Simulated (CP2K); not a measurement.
**CH5OPSi (SMILES O=C[SiH2]P), step by step**

Wanted: a structure relaxation (GFN0-xTB), then a geometry optimisation, then a band of images between two shapes (GFN0-xTB) of CH5OPSi. 

The results are computed with CP2K 2026.2.

2 further runs of the same task are left out: 2 set aside as unsound or not needed.

### 1 The structure to begin with

CH5OPSi has 9 atoms, charge 0, and is taken as a singlet. As SMILES, `O=C[SiH2]P`. The coordinates come from a GFN2-xTB relaxation. This is one conformer, not always the lowest. The run starts from this shape.

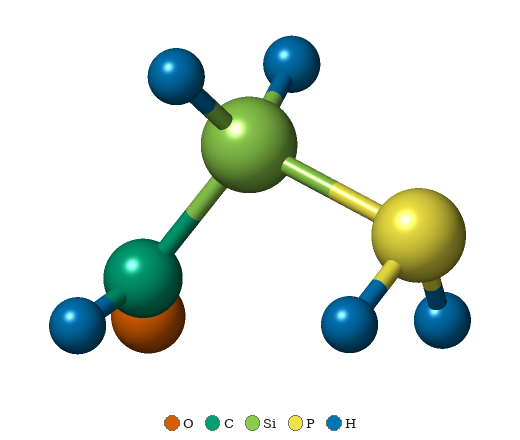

Viewed from a chosen angle; oxygen orange, carbon teal, silicon green, phosphorus yellow, hydrogen blue.

### 2 A geometry optimisation at GFN0-xTB (run 1)

File molecule.xyz:

```xyz
9

O     -0.081190    -0.337330    -2.299170
C     -0.274240     0.403820    -1.371020
Si     0.789490     0.406260     0.230660
P     -0.233630    -0.904260     1.741420
H     -1.147730     1.093480    -1.399130
H      0.822450     1.777860     0.742450
H      2.110530    -0.139760    -0.062290
H     -0.489990    -1.943000     0.859210
H     -1.495690    -0.357060     1.557880
```

File run.inp:

```
&global
 project_name run
 run_type GEO_OPT
 print_level LOW
&end global
# ionic moves
&motion
 &geo_opt
  optimizer BFGS
  max_iter 100
  max_force 4.5E-04
  rms_force 3.0E-04
 &end geo_opt
 &print
  &trajectory
   &each
    geo_opt 1
   &end each
  &end trajectory
  &forces ON
   &each
    geo_opt 1
   &end each
  &end forces
  &restart OFF
  &end restart
  &restart_history OFF
  &end restart_history
 &end print
&end motion
&force_eval
 method QUICKSTEP
 &dft
  # Quickstep
  &qs
   method XTB
   eps_default 1.0E-10
   &xtb
    gfn_type 0
    check_atomic_charges F
   &end xtb
  &end qs
  # isolated system
  &poisson
   periodic NONE
   poisson_solver ANALYTIC
  &end poisson
  # self-consistent field
  &scf
   scf_guess ATOMIC
   eps_scf 1.0E-06
   max_scf 150
   added_mos 8
   &diagonalization
    algorithm STANDARD
   &end diagonalization
   &mixing
    method DIRECT_P_MIXING
    alpha 0.4
   &end mixing
   &smear ON
    method FERMI_DIRAC
    electronic_temperature [K] 300
   &end smear
  &end scf
  &print
   &moments
    periodic F
    reference COM
    max_moment 1
   &end moments
   &mulliken OFF
   &end mulliken
   &hirshfeld OFF
   &end hirshfeld
  &end print
 &end dft
 &subsys
  # vacuum box
  &cell
   abc 11.6 11.7 12
   periodic NONE
  &end cell
  &topology
   coord_file_name molecule.xyz
   coord_file_format XYZ
   &center_coordinates
   &end center_coordinates
  &end topology
 &end subsys
&end force_eval
```

Launch:

```
OMP_NUM_THREADS=1 cp2k.psmp -i run.inp > run.out 2>&1
```

Log:

```text
CP2K| version string:                                       CP2K version 2026.2
 CP2K| Input file name                                                   run.inp

 GLOBAL| Basis set file name                                           BASIS_SET
 GLOBAL| Potential file name                                           POTENTIAL
 GLOBAL| Coordinate file name                                       molecule.xyz
 GLOBAL| Method name                                                        CP2K
 GLOBAL| Project name                                                        run
 GLOBAL| Run type                                                        GEO_OPT
 GLOBAL| FFT library                                                       FFTW3
 GLOBAL| Diagonalization library                                       ScaLAPACK
 GLOBAL| Global print level                                                  LOW
 GLOBAL| Total number of message passing processes                             1
 GLOBAL| Number of threads for this process                                    1
 GLOBAL| CPU model name                                 Intel(R) Xeon(R) 6975P-C

 GENERATE|  Preliminary Number of Bonds generated:                             0
 GENERATE|  Achieved consistency in connectivity generation.

 TOTAL NUMBERS AND MAXIMUM NUMBERS

  Total number of            - Atomic kinds:                                   5
                             - Atoms:                                          9
                             - Shell sets:                                    20
                             - Shells:                                        20
                             - Primitive Cartesian functions:                140
                             - Cartesian basis functions:                     38
                             - Spherical basis functions:                     36

  Maximum angular momentum of the orbital basis functions:                     2
                        added MOs                                         8    0
                        --------------------------------------------------------
                        Smear method:                                FERMI_DIRAC
                        Electronic temperature [K]:                        300.0
                        Electronic temperature [a.u.]:                  9.50E-04
                        Accuracy threshold:                             1.00E-10
                        --------------------------------------------------------
                        No outer SCF

 BFGS| Use rational function optimization for step estimation:                NO
 BFGS| Use model Hessian for initial guess:                                  YES
 BFGS| Restart Hessian:                                                       NO
 BFGS| Trust radius:                                                       0.472

 *******************************************************************************
 ***                     STARTING GEOMETRY OPTIMIZATION                      ***
 ***                                   BFGS                                  ***
 *******************************************************************************
 EEQ| Molecular solver time[s]                                             0.000

 Extrapolation method: initial_guess

 Number of electrons:                                                         24
 Number of occupied orbitals:                                                 12
 Number of molecular orbitals:                                                20

 Number of orbital functions:                                                 36
 Number of independent orbital functions:                                     36

 Diagonalization                       Time:      0.00            -12.3717617478
  Core Hamiltonian energy:                                    -12.40661115777667
  Repulsive potential energy:                                   0.10428497217058
  SRB Correction energy:                                       -0.01254811247536
  Charge equilibration energy:                                 -0.06673942047297
  Dispersion energy:                                           -0.00269614172652
  Electronic entropic energy:                                  -0.00000000000000
  Fermi energy:                                                -0.33184767056398

  Total energy:                                               -12.37176174780558

 TB_DIPOLE| Dipole type                                             non-periodic
 TB_DIPOLE| Ref. Point [Bohr]      10.58754695      10.86810126      12.04745338
 TB_DIPOLE| Moment [a.u.]           0.14586932       0.28723561       0.75882086
 TB_DIPOLE| Moment [Debye]          0.37076279       0.73008002       1.92873007
 TB_DIPOLE| Derivative [a.u.]       0.00000000       0.00000000       0.00000000
 EEQ| Molecular solver time[s]                                             0.000
 EEQ| Molecular solver time[s]                                             0.000

 ENERGY| Total FORCE_EVAL ( QS ) energy [hartree]            -12.371761747805582

 OPT| **************************************************************************
 OPT| Step number                                                              0
 OPT| Optimization method                                                   BFGS
 OPT| Total energy [hartree]                                      -12.3717617478
 OPT| Used time [s]                                                        0.007
 OPT| **************************************************************************
 OPT| Estimated peak process memory [MiB]                                    189

[... 18 lines left out ...]
  Charge equilibration energy:                                 -0.06656608443505
[... 30 lines left out ...]
 OPT| Maximum step size is converged                                          NO
[... 35 lines left out ...]
  Electronic entropic energy:                                  -0.00000000000000
[... 32 lines left out ...]
 OPT| RMS step size is converged                                              NO
[... 34 lines left out ...]
  Total energy:                                               -12.37373103843111
[... 33 lines left out ...]
 OPT| Maximum gradient is converged                                           NO
[... 33 lines left out ...]
 TB_DIPOLE| Ref. Point [Bohr]      10.56720475      10.85270615      12.05285589
[... 34 lines left out ...]
 OPT| RMS gradient is converged                                               NO
[... 31 lines left out ...]
 TB_DIPOLE| Moment [Debye]          0.11521785       0.29681614       2.27881441
[... 52 lines left out ...]
  Repulsive potential energy:                                   0.10959456869716
[... 21 lines left out ...]
 OPT| Total energy [hartree]                                      -12.3738578944
[... 44 lines left out ...]
  Charge equilibration energy:                                 -0.06610784816822
[... 30 lines left out ...]
 OPT| Maximum step size is converged                                          NO
[... 35 lines left out ...]
  Electronic entropic energy:                                  -0.00000000000000
[... 32 lines left out ...]
 OPT| RMS step size is converged                                              NO
[... 34 lines left out ...]
  Total energy:                                               -12.37390403634290
[... 33 lines left out ...]
 OPT| Maximum gradient is converged                                           NO
[... 33 lines left out ...]
 TB_DIPOLE| Ref. Point [Bohr]      10.56993151      10.86002967      12.03813863
[... 34 lines left out ...]
 OPT| RMS gradient is converged                                              YES
[... 31 lines left out ...]
 TB_DIPOLE| Moment [Debye]          0.15629991       0.23436553       2.23790260
[... 52 lines left out ...]
  Repulsive potential energy:                                   0.10980268244593
[... 21 lines left out ...]
 OPT| Total energy [hartree]                                      -12.3739259355
[... 44 lines left out ...]
  Charge equilibration energy:                                 -0.06597914836441
[... 30 lines left out ...]
 OPT| Maximum step size is converged                                          NO
[... 35 lines left out ...]
  Electronic entropic energy:                                  -0.00000000000000
[... 32 lines left out ...]
 OPT| RMS step size is converged                                              NO
[... 34 lines left out ...]
  Total energy:                                               -12.37396351185721
[... 33 lines left out ...]
 OPT| Maximum gradient is converged                                           NO
[... 33 lines left out ...]
 TB_DIPOLE| Ref. Point [Bohr]      10.57252223      10.88697826      12.03742646
[... 34 lines left out ...]
 OPT| RMS gradient is converged                                              YES
[... 31 lines left out ...]
 TB_DIPOLE| Moment [Debye]          0.12619790       0.18945908       2.27736819
[... 52 lines left out ...]
  Repulsive potential energy:                                   0.11023924759168
[... 21 lines left out ...]
 OPT| Total energy [hartree]                                      -12.3739766306
[... 44 lines left out ...]
  Charge equilibration energy:                                 -0.06590314739524
[... 30 lines left out ...]
 OPT| Maximum step size is converged                                          NO
[... 35 lines left out ...]
  Electronic entropic energy:                                  -0.00000000000000
[... 32 lines left out ...]
 OPT| RMS step size is converged                                              NO
[... 34 lines left out ...]
  Total energy:                                               -12.37398146120545
[... 33 lines left out ...]
 OPT| Maximum gradient is converged                                          YES
[... 33 lines left out ...]
 TB_DIPOLE| Ref. Point [Bohr]      10.57283319      10.89803473      12.03699774
[... 34 lines left out ...]
 OPT| RMS gradient is converged                                              YES
[... 18 lines left out ...]
  Core Hamiltonian energy:                                    -12.41547426129930
  Repulsive potential energy:                                   0.11008408961097
  SRB Correction energy:                                       -0.01249739113555
  Charge equilibration energy:                                 -0.06588368333530
  Dispersion energy:                                           -0.00270888974530
  Electronic entropic energy:                                  -0.00000000000000
  Fermi energy:                                                -0.33229892469298

  Total energy:                                               -12.37398274476893

 TB_DIPOLE| Dipole type                                             non-periodic
 TB_DIPOLE| Ref. Point [Bohr]      10.57284200      10.89866550      12.03705659
 TB_DIPOLE| Moment [a.u.]           0.03875490       0.07956733       0.89735527
 TB_DIPOLE| Moment [Debye]          0.09850512       0.20223997       2.28084937
 TB_DIPOLE| Derivative [a.u.]       0.00000000       0.00000000       0.00000000
 EEQ| Molecular solver time[s]                                             0.000
 EEQ| Molecular solver time[s]                                             0.000

 ENERGY| Total FORCE_EVAL ( QS ) energy [hartree]            -12.373982744768934

 OPT| **************************************************************************
 OPT| Step number                                                             23
 OPT| Optimization method                                                   BFGS
 OPT| Total energy [hartree]                                      -12.3739827448
 OPT| Effective energy change [hartree]                            -0.0000003681
 OPT| Predicted energy change [hartree]                            -0.0000002724
 OPT| Scaling factor                                                0.0000000000
 OPT| Step size                                                     0.0025072744
 OPT| Trust radius                                                  0.4724315332
 OPT| Decrease in energy                                                     YES
 OPT| Used time [s]                                                        0.007
 OPT|
 OPT| Maximum step size                                             0.0025072744
 OPT| Convergence limit for maximum step size                       0.0030000000
 OPT| Maximum step size is converged                                         YES
 OPT|
 OPT| RMS step size                                                 0.0010347733
 OPT| Convergence limit for RMS step size                           0.0015000000
 OPT| RMS step size is converged                                             YES
 OPT|
 OPT| Maximum gradient                                              0.0000813850
 OPT| Convergence limit for maximum gradient                        0.0004500000
 OPT| Maximum gradient is converged                                          YES
 OPT|
 OPT| RMS gradient                                                  0.0000330067
 OPT| Convergence limit for RMS gradient                            0.0003000000
 OPT| RMS gradient is converged                                              YES
 OPT| **************************************************************************
 OPT| Estimated peak process memory after this step [MiB]                    190

 *******************************************************************************
 ***                    GEOMETRY OPTIMIZATION COMPLETED                      ***
 *******************************************************************************

 write_final_structure: Optimization converged, writing XYZ file gladly:
  run-FINAL-1_23.xyz

 write_final_structure: Optimization converged, writing CIF file gladly:
  run-FINAL-1_23.cif

 write_final_structure: Done!

                    Reevaluating energy at the minimum
 EEQ| Molecular solver time[s]                                             0.000

 Extrapolation method: ASPC

 Number of electrons:                                                         24
 Number of occupied orbitals:                                                 12
 Number of molecular orbitals:                                                20

 Number of orbital functions:                                                 36
 Number of independent orbital functions:                                     36

 Diagonalization                       Time:      0.00            -12.3739827448
  Core Hamiltonian energy:                                    -12.41547426129930
  Repulsive potential energy:                                   0.11008408961097
  SRB Correction energy:                                       -0.01249739113555
  Charge equilibration energy:                                 -0.06588368333530
  Dispersion energy:                                           -0.00270888974530
  Electronic entropic energy:                                  -0.00000000000000
  Fermi energy:                                                -0.33229892469298

  Total energy:                                               -12.37398274476893

 TB_DIPOLE| Dipole type                                             non-periodic
 TB_DIPOLE| Ref. Point [Bohr]      10.57284200      10.89866550      12.03705659
 TB_DIPOLE| Moment [a.u.]           0.03875490       0.07956733       0.89735527
 TB_DIPOLE| Moment [Debye]          0.09850512       0.20223997       2.28084937
 TB_DIPOLE| Derivative [a.u.]       0.00000000       0.00000000       0.00000000

 ENERGY| Total FORCE_EVAL ( QS ) energy [hartree]            -12.373982744768934

 MEMORY| Estimated peak process memory [MiB]                                 190

 -------------------------------------------------------------------------------
 -                                                                             -
 -                                T I M I N G                                  -
 -                                                                             -
 -------------------------------------------------------------------------------
 SUBROUTINE                       CALLS  ASD         SELF TIME        TOTAL TIME
                                MAXIMUM       AVERAGE  MAXIMUM  AVERAGE  MAXIMUM
 CP2K                                 1  1.0    0.003    0.003    0.187    0.187
 cp_geo_opt                           1  2.0    0.000    0.000    0.175    0.175
 geoopt_bfgs                          1  3.0    0.003    0.003    0.175    0.175
 cp_eval_at                          25  4.0    0.002    0.002    0.161    0.161
 qs_forces                           24  5.0    0.001    0.001    0.154    0.154
 qs_energies                         25  6.0    0.001    0.001    0.128    0.128
 init_scf_run                        25  7.0    0.000    0.000    0.063    0.063
 scf_env_initial_rho_setup           25  8.0    0.000    0.000    0.058    0.058
 wfi_extrapolate                     25  9.0    0.001    0.001    0.057    0.057
 build_gfn0_xtb_matrices             49  7.0    0.041    0.041    0.050    0.050
 dbcsr_multiply_generic             184 11.8    0.003    0.003    0.046    0.046
 cp_dbcsr_sm_fm_multiply            110 10.4    0.001    0.001    0.038    0.038
 cp_dbcsr_plus_fm_fm_t               74 10.0    0.000    0.000    0.033    0.033
 qs_energies_init_hamiltonians       25  7.0    0.000    0.000    0.027    0.027
 do_nonscf                           25  7.0    0.001    0.001    0.024    0.024
 -------------------------------------------------------------------------------

 -------------------------------------------------------------------------------
```

Run time: 1 s. Hardware: 1 thread of Intel Xeon 6975P-C (Granite Rapids), shared host; peak memory 0.19 GiB.

Step by step:

```
step  energy from the first frame kept (eV)  largest force (eV/Å)
   1                                 0.0000                0.4603
   2                                -0.0119                0.1378
   3                                -0.0138                0.0589
   4                                -0.0152                0.0659
   5                                -0.0165                0.0689
   6                                -0.0173                0.0498
   7                                -0.0178                0.0238
   8                                -0.0182                0.0327
   9                                -0.0185                0.0364
  10                                -0.0188                0.0342
  11                                -0.0189                0.0243
  12                                -0.0191                0.0243
  13                                -0.0194                0.0457
  14                                -0.0198                0.0667
  15                                -0.0202                0.0620
  16                                -0.0204                0.0384
  17                                -0.0205                0.0107
  18                                -0.0205                0.0109
  19                                -0.0206                0.0318
  20                                -0.0206                0.0287
  21                                -0.0206                0.0237
  22                                -0.0207                0.0082
  23                                -0.0207                0.0047
  24                                -0.0207                0.0047
```

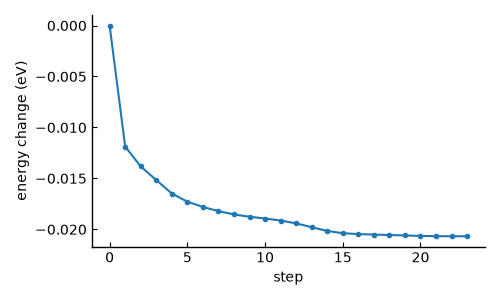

Energy along the run.

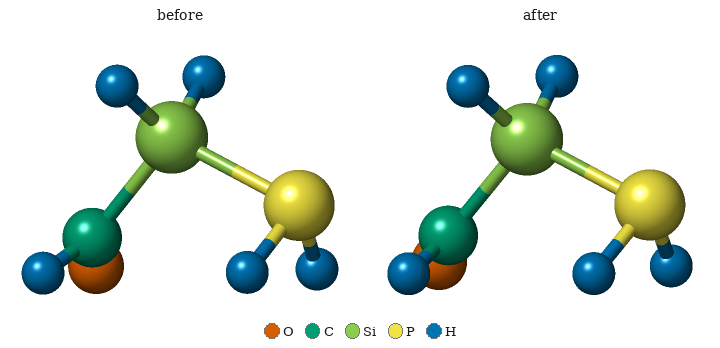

Before and after, at one scale.

After the run. Bond lengths: O1–C2 1.200 Å, C2–Si3 1.880 Å, Si3–P4 2.206 Å, C2–H5 1.135 Å, Si3–H6 1.445 Å, Si3–H7 1.445 Å, P4–H8 1.397 Å, P4–H9 1.397 Å. Some angles: O1–C2–Si3 129.8°, C2–Si3–P4 109.5°, O1–C2–H5 119.6°, Si3–C2–H5 110.5°, C2–Si3–H6 105.8°, C2–Si3–H7 109.4°, P4–Si3–H6 111.4°, P4–Si3–H7 111.7°, Si3–P4–H8 94.0°, Si3–P4–H9 93.6°.

(Continued in part 2 of 3.)
